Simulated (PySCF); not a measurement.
The calculation's input:

```
{"job": {"kind": "nmr", "xc": "PBE0", "basis": "pcSseg-1", "pop": false}, "charge": 0, "multiplicity": 1}
C     -2.948900    -0.181000    -0.019200
C     -1.573800    -0.628700     0.459100
C     -0.475700     0.286400    -0.073900
C      0.901500    -0.125200     0.380800
O      1.154400    -1.063300     1.086700
O      1.846200     0.681500    -0.093300
Si     3.463800     0.488400     0.233700
H     -3.000000    -0.195500    -1.105900
H     -3.162700     0.830300     0.320900
H     -3.719600    -0.841900     0.368700
H     -1.540200    -0.627700     1.549600
H     -1.378700    -1.650300     0.129300
H     -0.474400     0.293500    -1.167200
H     -0.636900     1.317300     0.253100
H      3.907100    -0.801700    -0.279900
H      3.680400     0.600800     1.670900
H      3.950500     1.629000    -0.530000
```

Launched as:

```sh
OMP_NUM_THREADS=1 python probes_run.py task.json out
```

Geometry: GFN2-xTB, NEB image 0 of 0 to 8.

All numbers below come from PySCF 2.14.0, PBE0/pcSseg-1, SCF density, gas phase, non-relativistic.

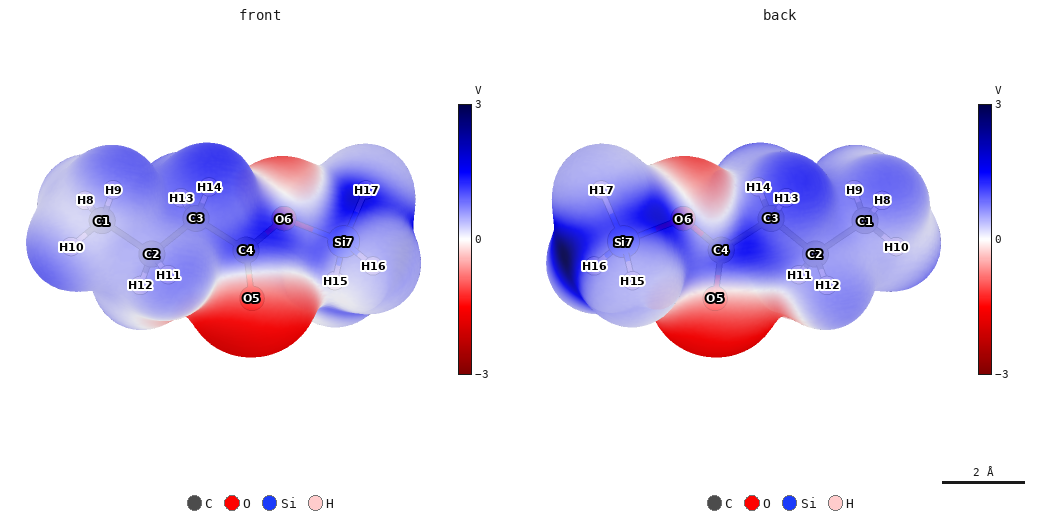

C₄H₁₀O₂Si (SMILES CCCC(=O)O[SiH3]). The molecular electrostatic potential painted on the density surface at 0.004 e/bohr³, seen from the front and from behind; red is negative and blue positive.

Describe the electrostatic potential map.

The most negative region (about −1.9 V) lies over O5, the most positive (about +2.7 V) over Si7. O5 is a likely acceptor of a hydrogen bond.

The PBE0/pcSseg-1 NMR shielding run behind this (17 atoms in its input) needed 87 s of wall time on one thread (processor not recorded).
